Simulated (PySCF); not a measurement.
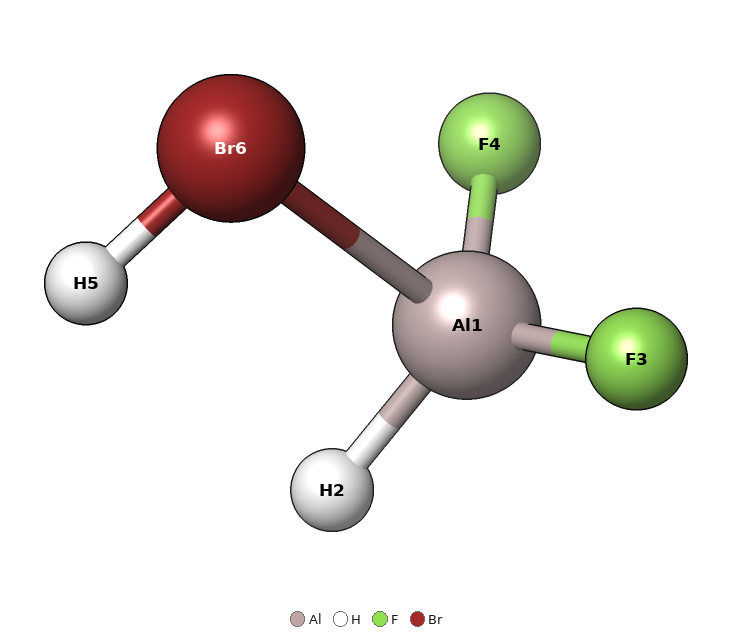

Numbered structure. The geometry was computed by an optimisation with PBE0-D4/def2-TZVP. No frequency run is at hand to confirm it as a minimum.

Give the bond lengths.

```csv
bond,length (Å)
Al1–H2,1.568
Al1–F3,1.649
Al1–F4,1.649
Al1–Br6,2.745
H5–Br6,1.425
```

Cost: the PBE0-D4/def2-TZVP run behind this (6 atoms in its input) took 55 s of wall time on 4 threads of AMD EPYC 9R45. The host was shared, so the time is rough.
